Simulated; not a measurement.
## Current across vacuum gaps: Co(0001) / 4.75 Å vacuum / Co(0001) and others

Wanted: the decay constant and apparent barrier from a series of gaps about Co(0001) / 4.75 Å vacuum / Co(0001).

Program: an electronic-structure code. Level of theory: plane-wave DFT, PBE, PAW files, collinear spin; density and current solved under bias between two reservoirs (Landauer), atoms on ideal sites; PAW set soft_1. Results are calculated unless marked as measured.

### Step 1. The structure

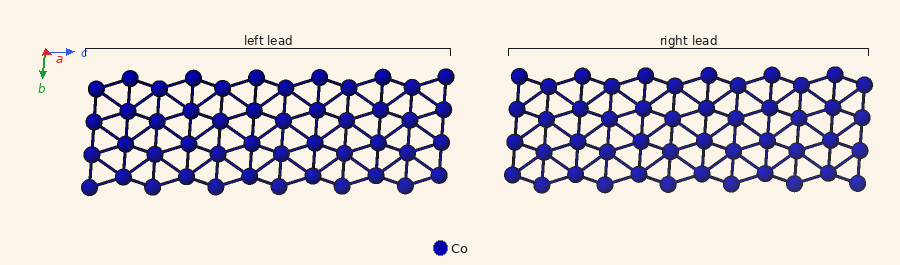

The cell as given, from the side, with the c axis across the page (cobalt blue). 1×4×1 cells are drawn.

The cell holds 24 atoms: 24 Co. Its edges and angles: a = 2.505 Å, b = 2.505 Å, c = 63.732 Å, α = 90.0°, β = 90.0°, γ = 120.0°. It derives from Co. Regions: left lead, 12 atoms (12 Co); right lead, 12 atoms (12 Co). Vacuum lies along c.

### Step 2. Gap of 4.75 Å

The density is solved on a 9×9 mesh with one point along the slab's normal, since vacuum closes the cell; the transmission takes a finer 20×20 mesh, because tunnelling weighs small parts of the zone. The current is taken at 300 K, and the energy step of 0.036 eV resolves that Fermi function; the density is filled with the wider smearing of 0.1 eV, which the coarser mesh needs. The outer part of each lead acts as a reservoir.

input.yaml reads:

```yaml
crystal:
  lattice:
    - [2.5054, 0.0, 0.0]
    - [-1.2527, 2.1697400466, 0.0]
    - [0.0, 0.0, 63.7323]
  atoms:
    - { symbol: Co, position: [0.3333333333, 0.6666666667, 0.1098344168], spin: 2.0 }
    - { symbol: Co, position: [0.6666666667, 0.3333333333, 0.1419162654], spin: 2.0 }
    - { symbol: Co, position: [0.3333333333, 0.6666666667, 0.173998114], spin: 2.0 }
    - { symbol: Co, position: [0.6666666667, 0.3333333333, 0.2060799626], spin: 2.0 }
    - { symbol: Co, position: [0.3333333333, 0.6666666667, 0.2381618112], spin: 2.0 }
    - { symbol: Co, position: [0.6666666667, 0.3333333333, 0.2702436598], spin: 2.0 }
    - { symbol: Co, position: [0.3333333333, 0.6666666667, 0.3023255084], spin: 2.0 }
    - { symbol: Co, position: [0.6666666667, 0.3333333333, 0.334407357], spin: 2.0 }
    - { symbol: Co, position: [0.3333333333, 0.6666666667, 0.3664892056], spin: 2.0 }
    - { symbol: Co, position: [0.6666666667, 0.3333333333, 0.3985710542], spin: 2.0 }
    - { symbol: Co, position: [0.3333333333, 0.6666666667, 0.4306529028], spin: 2.0 }
    - { symbol: Co, position: [0.6666666667, 0.3333333333, 0.4627347515], spin: 2.0 }
    - { symbol: Co, position: [0.6666666667, 0.3333333333, 0.5372652485], spin: 2.0 }
    - { symbol: Co, position: [0.3333333333, 0.6666666667, 0.5693470972], spin: 2.0 }
    - { symbol: Co, position: [0.6666666667, 0.3333333333, 0.6014289458], spin: 2.0 }
    - { symbol: Co, position: [0.3333333333, 0.6666666667, 0.6335107944], spin: 2.0 }
    - { symbol: Co, position: [0.6666666667, 0.3333333333, 0.665592643], spin: 2.0 }
    - { symbol: Co, position: [0.3333333333, 0.6666666667, 0.6976744916], spin: 2.0 }
    - { symbol: Co, position: [0.6666666667, 0.3333333333, 0.7297563402], spin: 2.0 }
    - { symbol: Co, position: [0.3333333333, 0.6666666667, 0.7618381888], spin: 2.0 }
    - { symbol: Co, position: [0.6666666667, 0.3333333333, 0.7939200374], spin: 2.0 }
    - { symbol: Co, position: [0.3333333333, 0.6666666667, 0.826001886], spin: 2.0 }
    - { symbol: Co, position: [0.6666666667, 0.3333333333, 0.8580837346], spin: 2.0 }
    - { symbol: Co, position: [0.3333333333, 0.6666666667, 0.8901655832], spin: 2.0 }
magnetization:
  spin_polarized: true
kpoints:
  mp_grid: { grid: [9, 9, 1] }
hamiltonian:
  xc: pbe
  pseudopotentials: { kind: paw, paw: { folder: soft_1 } }
scf:
  occupations: { method: fermi_dirac, width: 0.1 }
  max_iter: 80
output:
  current_voltage:
    leads: [[5, 7], [17, 19]]
    bias: [0.6]
    kmesh: [20, 20]
    de: 0.036
    electrode_ends: [11, 12]
  write_potential: true
  write_density: true
  volumetric_format: npy
  elf: true
```

Launch:

```bash
$ dft run input.yaml --threads 4 --pin off --max-ram 15360MiB --backend cpu --events-out ev --progress --plain --runs-dir out
```

Numbers of over 12 decimals in the logs are rounded to 6 here.

The log of the run:

```text
Engine: dft, aarch64-unknown-linux-gnu
Pseudopotentials: kind: paw
Pseudopotential: Co, paw, valence charge 17, recommended cutoff 420 eV (normal), soft_1/Co.paw
Functional definition: PBE
  parameter kappa = 0.804
  parameter beta = 0.066725
  exchange = pbe_x(kappa = kappa, mu = beta*pi^2/3)
  correlation = pbe_c(beta = beta)
Crystal: 24 atoms, lattice volume = 346.453 Å³
Basis set: ecut = 420 eV, 6735 PW (Γ)
Bands: 274, of which v1, the nominal top of the filled ones, is band 204 counted from 1 (203 counted from 0)
Symmetry: 12 space group operations
Space group: P-6m2 (ITA 187), of the structure as read, at distance tolerance 7.0e-5 Å
Magnetic group: BNS 187.209 (UNI 1439), of the structure as read, at distance tolerance 7.0e-5 Å
k-points: 12 of 81 (time reversal used)
Non-local potential: Co, projectors of the file, l = 0: 3, l = 1: 2, l = 2: 3, l = 3: 1
PAW form: soft (Blöchl's): semilocal exchange-correlation on the pseudo side does not see the compensation charge
PAW one-centre angular grid: Co, 590 points (default); XC on 64 Gauss nodes
Initial density: superposition of atomic densities (neutral atoms: chi_scale 0, normalization atom)
Starting moments: Σ|m| = 48 μB on 24 of 24 sites
Initial wavefunctions: pseudopotential atomic-orbital guess
Functional: x = pbe(κ = 0.804, μ = 0.219515), c = pbe(β = 0.066725)
SCF iter   1: F=—  HF=-123016.598195 eV  |F-HF|=—  |Δ(HF+E_count)|=         —  Δρ=5.31e-2 (↑3.11e-2 ↓5.31e-2)  dr2=4.60e1  dr2_m=1.32e0  M=42.819 μB ∫|m|=44.462 μB  β_m=0.30  ethr=3.10e-3  ⟨swp⟩=6.7  Hψ=25709  notcnv=0  defer=407
Mixer restart at iter 1: flushing history
preconditioner: auto → LDOS  [metal: Δε(μ)=0.006 eV  Ē_g=8.278 eV  σ=0.100 eV  W_gap=0.01  n_scr=56 (ndim 8)  ℏωp=29.3 eV  f_vac=0.205  D(μ)=26.19/eV (n_scr^D=356)]
spin=Collinear: LDOS preconditioning applied to the charge; magnetization (m = ρ↑ − ρ↓) channel mixes plain (no charge-response kernel on spin).
SCF iter   2: F=—  HF=-123009.854794 eV  |F-HF|=—  |Δ(HF+E_count)|=    6.74e0  Δρ=2.77e-2 (↑2.77e-2 ↓1.35e-2)  dr2=4.31e0  dr2_m=7.12e-1  M=42.735 μB ∫|m|=44.907 μB  β_m=0.30  ethr=3.10e-3  ⟨swp⟩=2.7  Hψ=10901  notcnv=0  defer=772
SCF iter   3: F=—  HF=-123015.880263 eV  |F-HF|=—  |Δ(HF+E_count)|=    6.03e0  Δρ=1.59e-2 (↑1.59e-2 ↓9.60e-3)  dr2=1.43e0  dr2_m=2.35e-1  M=41.802 μB ∫|m|=44.349 μB  β_m=0.51  ethr=1.06e-3  ⟨swp⟩=2.5  Hψ=9006  notcnv=0  defer=775
SCF iter   4: F=—  HF=-123023.549824 eV  |F-HF|=—  |Δ(HF+E_count)|=    7.67e0  Δρ=1.18e-2 (↑5.43e-3 ↓1.18e-2)  dr2=4.33e-1  dr2_m=1.14e-1  M=39.687 μB ∫|m|=43.241 μB  β_m=0.75  ethr=3.51e-4  ⟨swp⟩=2.8  Hψ=10563  notcnv=0  defer=774
SCF iter   5: F=—  HF=-123025.062703 eV  |F-HF|=—  |Δ(HF+E_count)|=    1.51e0  Δρ=6.48e-3 (↑5.57e-3 ↓6.48e-3)  dr2=5.99e-1  dr2_m=1.77e-2  M=38.674 μB ∫|m|=42.737 μB  β_m=0.77  ethr=1.06e-4  ⟨swp⟩=2.2  Hψ=12094  notcnv=0  defer=782
SCF iter   6: F=—  HF=-123024.936339 eV  |F-HF|=—  |Δ(HF+E_count)|=   1.26e-1  Δρ=1.00e-2 (↑7.23e-3 ↓1.00e-2)  dr2=5.89e-1  dr2_m=2.19e-2  M=38.127 μB ∫|m|=42.531 μB  β_m=0.62  ethr=1.06e-4  ⟨swp⟩=2.6  Hψ=12714  notcnv=0  defer=806
SCF iter   7: F=—  HF=-123025.044407 eV  |F-HF|=—  |Δ(HF+E_count)|=   1.08e-1  Δρ=2.59e-3 (↑2.02e-3 ↓2.59e-3)  dr2=4.14e-2  dr2_m=1.21e-3  M=38.334 μB ∫|m|=42.604 μB  β_m=0.59  ethr=1.06e-4  ⟨swp⟩=2.0  Hψ=10032  notcnv=0  defer=806
SCF iter   8: F=—  HF=-123025.058488 eV  |F-HF|=—  |Δ(HF+E_count)|=   1.41e-2  Δρ=6.15e-4 (↑6.15e-4 ↓3.98e-4)  dr2=2.21e-3  dr2_m=8.15e-5  M=38.423 μB ∫|m|=42.641 μB  β_m=0.63  ethr=1.02e-5  ⟨swp⟩=2.3  Hψ=11199  notcnv=0  defer=803
SCF iter   9: F=—  HF=-123025.059100 eV  |F-HF|=—  |Δ(HF+E_count)|=   6.11e-4  Δρ=2.68e-4 (↑2.68e-4 ↓1.37e-4)  dr2=4.26e-4  dr2_m=3.20e-5  M=38.441 μB ∫|m|=42.649 μB  β_m=0.60  ethr=5.42e-7  ⟨swp⟩=2.4  Hψ=11379  notcnv=0  defer=801
SCF iter  10: F=—  HF=-123025.059032 eV  |F-HF|=—  |Δ(HF+E_count)|=   6.78e-5  Δρ=7.57e-5 (↑5.85e-5 ↓7.57e-5)  dr2=3.42e-5  dr2_m=7.71e-6  M=38.443 μB ∫|m|=42.649 μB  β_m=0.65  ethr=1.05e-7  ⟨swp⟩=2.1  Hψ=10069  notcnv=0  defer=801
SCF iter  11: F=—  HF=-123025.059041 eV  |F-HF|=—  |Δ(HF+E_count)|=   9.58e-6  Δρ=4.06e-5 (↑3.31e-5 ↓4.06e-5)  dr2=1.56e-5  dr2_m=5.06e-7  M=38.440 μB ∫|m|=42.648 μB  β_m=0.58  ethr=8.37e-9  ⟨swp⟩=2.8  Hψ=11697  notcnv=0  defer=801
SCF iter  12: F=—  HF=-123025.059043 eV  |F-HF|=—  |Δ(HF+E_count)|=   1.58e-6  Δρ=1.19e-5 (↑1.19e-5 ↓9.50e-6)  dr2=1.83e-6  dr2_m=1.19e-7  M=38.439 μB ∫|m|=42.648 μB  β_m=0.63  ethr=3.81e-9  ⟨swp⟩=2.2  Hψ=9756  notcnv=0  defer=801
SCF iter  13: F=—  HF=-123025.059043 eV  |F-HF|=—  |Δ(HF+E_count)|=   6.17e-7  Δρ=7.69e-6 (↑7.42e-6 ↓7.69e-6)  dr2=7.77e-7  dr2_m=8.60e-8  M=38.439 μB ∫|m|=42.647 μB  β_m=0.61  ethr=4.48e-10  ⟨swp⟩=2.7  Hψ=11346  notcnv=0  defer=801
SCF iter  14: F=—  HF=-123025.059043 eV  |F-HF|=—  |Δ(HF+E_count)|=   4.35e-8  Δρ=3.63e-6 (↑3.01e-6 ↓3.63e-6)  dr2=6.15e-8  dr2_m=2.28e-8  M=38.439 μB ∫|m|=42.647 μB  β_m=0.77  ethr=1.90e-10  ⟨swp⟩=2.2  Hψ=9249  notcnv=0  defer=801
SCF iter  15: F=—  HF=-123025.059044 eV  |F-HF|=—  |Δ(HF+E_count)|=   9.71e-8  Δρ=4.14e-6 (↑4.14e-6 ↓3.45e-6)  dr2=1.78e-7  dr2_m=3.26e-9  M=38.439 μB ∫|m|=42.647 μB  β_m=0.77  ethr=1.51e-11  ⟨swp⟩=3.1  Hψ=14621  notcnv=0  defer=801
SCF iter  16: F=—  HF=-123025.059044 eV  |F-HF|=—  |Δ(HF+E_count)|=   2.90e-8  Δρ=1.25e-6 (↑9.17e-7 ↓1.25e-6)  dr2=2.49e-8  dr2_m=9.43e-10  M=38.439 μB ∫|m|=42.647 μB  β_m=0.67  ethr=1.51e-11  ⟨swp⟩=2.3  Hψ=11717  notcnv=0  defer=801
SCF iter  17: F=-123025.059043 eV  HF=-123025.059043 eV  |F-HF|=1.65e-8  |Δ(HF+E_count)|=   1.34e-8  Δρ=7.39e-7 (↑4.02e-7 ↓7.39e-7)  dr2=1.83e-8  dr2_m=2.35e-10  M=38.439 μB ∫|m|=42.647 μB  ethr=6.10e-12  ⟨swp⟩=12.1  Hψ=32905  notcnv=0
SCF 1 converged in 17 iterations: F = -123025.059043 eV  dr2 = 1.83e-8
  greatest PAW one-centre occupation: 1.001 electrons in one spin orbital (limit 2), on the Co atom at site 12 (counted from 0), in its partial waves of l = 1
bias +0 V, iteration  1: dr2 8.99e-2 eV, mean Fermi level 12.9276 eV
bias +0 V, iteration  2: dr2 4.00e-2 eV, mean Fermi level 12.9289 eV
bias +0 V, iteration  3: dr2 6.33e-3 eV, mean Fermi level 12.9259 eV
bias +0 V, iteration  4: dr2 1.46e-3 eV, mean Fermi level 12.9317 eV
bias +0 V, iteration  5: dr2 4.75e-4 eV, mean Fermi level 12.9302 eV
bias +0 V, iteration  6: dr2 6.11e-5 eV, mean Fermi level 12.9279 eV
bias +0 V, iteration  7: dr2 2.65e-5 eV, mean Fermi level 12.9282 eV
bias +0 V, iteration  8: dr2 2.33e-5 eV, mean Fermi level 12.9289 eV
bias +0 V, iteration  9: dr2 3.42e-6 eV, mean Fermi level 12.9292 eV
bias +0 V, iteration 10: dr2 9.91e-7 eV, mean Fermi level 12.9291 eV
bias +0 V, iteration 11: dr2 1.37e-6 eV, mean Fermi level 12.9291 eV
bias +0 V, iteration 12: dr2 1.21e-6 eV, mean Fermi level 12.9291 eV
bias +0 V, iteration 13: dr2 5.68e-7 eV, mean Fermi level 12.9290 eV
bias +0 V, iteration 14: dr2 6.23e-8 eV, mean Fermi level 12.9291 eV
bias +0.6 V, iteration  1: dr2 1.46e3 eV, mean Fermi level 12.9260 eV
bias +0.6 V, iteration  2: dr2 5.08e2 eV, mean Fermi level 12.9372 eV
bias +0.6 V, iteration  3: dr2 2.42e0 eV, mean Fermi level 12.9351 eV
bias +0.6 V, iteration  4: dr2 5.97e0 eV, mean Fermi level 12.9241 eV
bias +0.6 V, iteration  5: dr2 4.42e-1 eV, mean Fermi level 12.9577 eV
bias +0.6 V, iteration  6: dr2 1.24e-1 eV, mean Fermi level 12.9330 eV
bias +0.6 V, iteration  7: dr2 2.22e-2 eV, mean Fermi level 12.9364 eV
bias +0.6 V, iteration  8: dr2 7.43e-2 eV, mean Fermi level 12.9311 eV
bias +0.6 V, iteration  9: dr2 3.82e-3 eV, mean Fermi level 12.9358 eV
bias +0.6 V, iteration 10: dr2 1.28e-3 eV, mean Fermi level 12.9323 eV
bias +0.6 V, iteration 11: dr2 1.16e-3 eV, mean Fermi level 12.9317 eV
bias +0.6 V, iteration 12: dr2 1.43e-4 eV, mean Fermi level 12.9319 eV
bias +0.6 V, iteration 13: dr2 4.48e-5 eV, mean Fermi level 12.9319 eV
bias +0.6 V, iteration 14: dr2 1.51e-5 eV, mean Fermi level 12.9317 eV
bias +0.6 V, iteration 15: dr2 7.36e-6 eV, mean Fermi level 12.9318 eV
bias +0.6 V, iteration 16: dr2 4.10e-6 eV, mean Fermi level 12.9318 eV
bias +0.6 V, iteration 17: dr2 7.06e-7 eV, mean Fermi level 12.9318 eV
bias +0.6 V, iteration 18: dr2 3.68e-7 eV, mean Fermi level 12.9318 eV
bias +0.6 V, iteration 19: dr2 1.55e-7 eV, mean Fermi level 12.9318 eV
bias +0.6 V, iteration 20: dr2 1.03e-7 eV, mean Fermi level 12.9318 eV
bias +0.6 V, iteration 21: dr2 2.61e-8 eV, mean Fermi level 12.9318 eV
transmission: 292 of 2904 steps passed
transmission: 581 of 2904 steps passed
[...]
transmission: 2904 of 2904 steps passed
WARN: The output density's exchange-correlation potential varies sharply where the density is thin. Do not read a vacuum level from v_tot or v_xc, or from such a field of the output density. On a cell that repeats whose density bears no net charge and no dipole along the vacuum's axis use v_es (v_loc + v_h of the components); under efield.dipole_correction with no amplitude use v_es + v_field, which holds any externa [...]
SCF converged after 17 iterations
Magnetization: 38.4386 μB (223.2193 up, 184.7807 down)
Absolute magnetization: 42.6949 μB (∫|ρ↑−ρ↓|, with the PAW one-centre terms)
Spin contamination: 0.7603 ħ² per cell (⟨S²⟩ above its minimum at these occupations)
Per-site moments (μB) at R_I (Å): [(1.770666, 1.033141), (1.688523, 1.033141), (1.650713, 1.033141), (1.656339, 1.033141), (1.655939, 1.033141), (1.653059, 1.033141), (1.653638, 1.033141), (1.656400, 1.033141), (1.655973, 1.033141), (1.649273, 1.033141), (1.687733, 1.033141), (1.770396, 1.033141), (1.770396, 1.033141), (1.687733, 1.033141), (1.649273, 1.033141), (1.655973, 1.033141), (1.656400, 1.033141), (1.653638, 1.033141), (1.653059, 1.033141), (1.655939, 1.033141), (1.656339, 1.033141), (1.650713, 1.033141), (1.688523, 1.033141), (1.770666, 1.033141)]
Free energy (F): -123025.059043 eV
Harris-Foulkes:  -123025.059043 eV  (|F-HF|=1.65e-8)
Internal energy: -123024.246178 eV  (E = F + TS)
E sigma→0 (E₀):  -123024.652611 eV
Entropy (-TS):   -0.812865 eV (-33.869 meV/atom)
Fermi energy:    12.925504 eV
--- Per-component energies (eV) ---
  E_band       = -8193.344173
  E_kinetic    = 6984.888372
  E_local      = -925674.504637  (includes V_loc(G=0)·N_el)
  E_nonlocal   = 10429.371419
  E_hartree    = 458103.365676
  E_xc         = -2202.058955
  E_vxc        = -2833.327133  (∫ρ·V_xc dr)
  E_paw        = -37720.237636  (= ΣΔE_a)
  E_vpaw       = -13306.642926  (= ΣTr[D̂ρ^β])
  E_aug_tail   = -0.000306  (compensation charges beyond the density's cutoff)
  E_ewald      = 367054.929889
  E_smearing   = -0.812865  (= −TS)
  E_closure    = -0.000000  (closes the sum)
  Σ components = -123025.059043   (vs F -123025.059043, Δ=0.00e0)
--- Band table (eV; the first three rows and the last of 24) ---
  k-point 0 ↑: bands = [... 200 lower, 11.3895, 11.3895, 11.3895, 11.3895, 11.5403, 11.5403, 11.5403, 11.5403, ... 66 higher]
  k-point 1 ↑: bands = [... 200 lower, 11.1921, 11.1922, 11.2356, 11.2825, 11.3442, 11.3460, 11.3461, 11.3973, ... 66 higher]
  k-point 2 ↑: bands = [... 200 lower, 11.2937, 11.2937, 11.3328, 11.3329, 11.4067, 11.4068, 11.4275, 11.4511, ... 66 higher]
  k-point 11 ↓: bands = [... 200 lower, 13.8169, 13.8175, 13.8645, 13.8645, 13.8647, 13.8653, 13.8719, 13.8722, ... 66 higher]
--- Current–voltage curve ---
  leads      : [5, 7] from 7.00 to 29.49 and [17, 19] from 34.24 to 56.73 Å, reservoirs outside 21.31 and 42.42
  electrodes : end at 29.49 and 34.24 Å
  density    : 289 bands, filled at a thermal energy of 1.000e-1 eV; current at 300 K
  bias (V)   current (A)   every other point   every other energy   edges, levels   drop (V)   electrons moved   misfit (meV)   iterations
        +0      0.0000e0            0.0000e0             0.0000e0        0.0000e0     +0.000            0.00e0           46.8   14
      +0.6     2.9901e-6           2.7752e-6            3.0007e-6       4.1558e-8     +0.572           5.64e-3           59.5   21
  At 0 V the conductance is 8.5624e-6 S, 1.5751e14 S/m².
```

The job ended after 20 min (4 threads of Arm Neoverse V1, shared host; peak memory 4 GiB).

In the SCF lines HF is the Harris–Foulkes energy and dr2 the Hartree energy of the density residual, in eV; the loop may stop once dr2 is under the threshold and the program's other checks hold. Hψ counts applications of the Hamiltonian.

This step gave:

| Property | Result |
| --- | --- |
| free energy | -123025.0590 eV |
| energy at zero smearing | -123024.6526 eV |
| Fermi energy | 12.93 eV |
| magnetization | 38.44 μB |
| absolute magnetization | 42.69 μB |
| conductance at 0 V | 1.58e14 S/m² |
| conductance at 0 V per cell | 0.1105 G₀ |
| current at 0.6 V | 2.99e-6 A |
| voltage drop at 0.6 V | 0.5719 V |
| cell area | 5.436 Å² |
| I/V at the lowest positive bias, per cell | 0.06432 G₀ |

Cell area 5.436 Å². The current through one cell by bias:

| bias (V) | I (μA) | current ampere up (μA) | current_ampere down (μA) |
| --- | --- | --- | --- |
| 0.000 | 0 | 0 | 0 |
| 0.600 | 2.99 | 1.55 | 1.44 |

Curves for up to five of the biases; the window between the two Fermi levels is ±V/2. The transmission per spin, zone mean, spin up by energy, zero at the mean Fermi level; read off at these points:

| energy (eV) | 0 V | 0.6 V |
| --- | --- | --- |
| -0.576 | - | 0.0450 |
| -0.432 | - | 0.0497 |
| -0.324 | - | 0.0541 |
| -0.180 | 0.0631 | 0.0641 |
| -0.072 | 0.0701 | 0.0696 |
| 0.000 | 0.0736 | 0.0602 |
| 0.072 | 0.0776 | 0.0643 |
| 0.180 | 0.0809 | 0.0710 |
| 0.324 | - | 0.0806 |
| 0.432 | - | 0.0886 |
| 0.576 | - | 0.0944 |

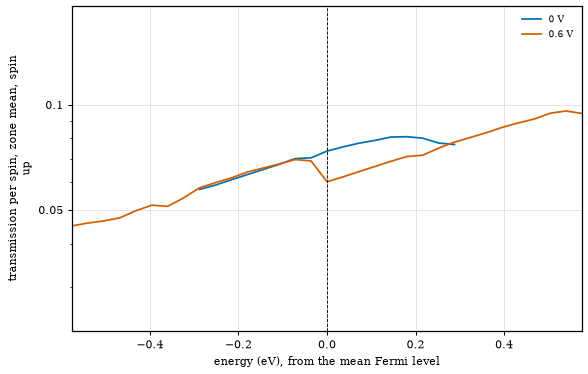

Transmission per spin, zone mean, spin up, plotted against energy.

Curves for up to five of the biases; the window between the two Fermi levels is ±V/2. Table of transmission per spin, zone mean, spin down by energy, zero at the mean Fermi level; read off at these points:

| energy (eV) | 0 V | 0.6 V |
| --- | --- | --- |
| -0.576 | - | 0.0661 |
| -0.504 | - | 0.0903 |
| -0.432 | - | 0.0826 |
| -0.360 | - | 0.0489 |
| -0.288 | 0.126 | 0.0471 |
| -0.252 | 0.115 | 0.0460 |
| -0.216 | 0.144 | 0.0474 |
| -0.180 | 0.143 | 0.0596 |
| -0.108 | 0.133 | 0.0466 |
| -0.072 | 0.162 | 0.0298 |
| -0.036 | 0.161 | 0.0577 |
| 0.000 | 0.154 | 0.0539 |
| 0.036 | 0.129 | 0.0823 |
| 0.108 | 0.0851 | 0.0693 |
| 0.180 | 0.101 | 0.0719 |
| 0.252 | 0.0912 | 0.0835 |
| 0.288 | 0.0740 | 0.0793 |
| 0.360 | - | 0.103 |
| 0.432 | - | 0.0446 |
| 0.504 | - | 0.0447 |
| 0.576 | - | 0.0568 |

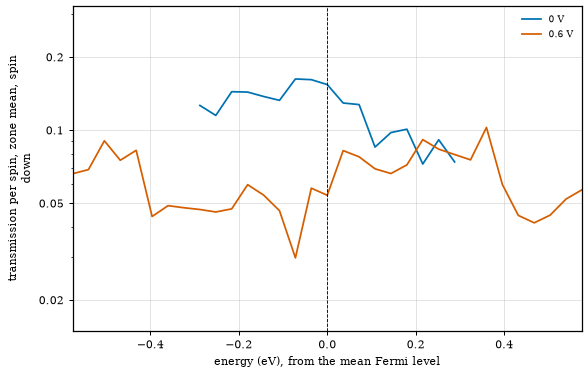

Transmission per spin, zone mean, spin down against energy.

Table of open channels of the leads at 0 V, zone mean by energy, zero at the Fermi level:

| energy (eV) | channels left up | channels_left down | channels right up | channels_right down |
| --- | --- | --- | --- | --- |
| -0.288 | 0.557 | 1.21 | 0.557 | 1.21 |
| -0.252 | 0.555 | 1.28 | 0.555 | 1.28 |
| -0.216 | 0.555 | 1.31 | 0.555 | 1.31 |
| -0.180 | 0.54 | 1.19 | 0.54 | 1.19 |
| -0.144 | 0.54 | 1.27 | 0.54 | 1.27 |
| -0.108 | 0.54 | 1.32 | 0.54 | 1.32 |
| -0.072 | 0.54 | 1.41 | 0.54 | 1.41 |
| -0.036 | 0.51 | 1.35 | 0.51 | 1.35 |
| 0.000 | 0.54 | 1.32 | 0.54 | 1.32 |
| 0.036 | 0.54 | 1.27 | 0.54 | 1.27 |
| 0.072 | 0.54 | 1.29 | 0.54 | 1.29 |
| 0.108 | 0.57 | 1.26 | 0.57 | 1.26 |
| 0.144 | 0.6 | 1.23 | 0.6 | 1.23 |
| 0.180 | 0.6 | 1.28 | 0.6 | 1.28 |
| 0.216 | 0.66 | 1.27 | 0.66 | 1.27 |
| 0.252 | 0.72 | 1.26 | 0.72 | 1.26 |
| 0.288 | 0.705 | 1.20 | 0.705 | 1.20 |

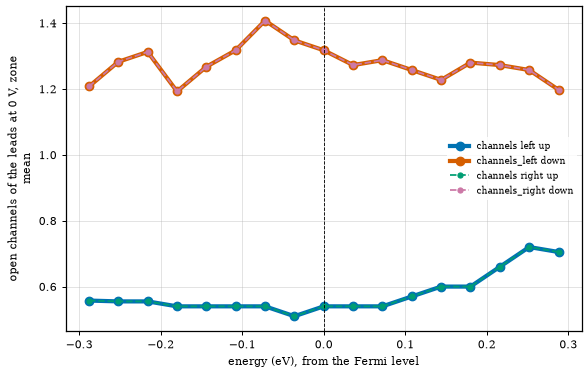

Open channels of the leads at 0 V, zone mean, plotted against energy.

(Continued in part 2 of 2.)

[Logs are printed without paths, hosts, clocks, repeated set-up lines and the standing remarks that a program may print on its own settings, such as how far it seeks lower states.]

[Hosts, paths, dates, database ids (printed as entryN), source tags and the programs' standing remarks are cut or masked in the printed files.]
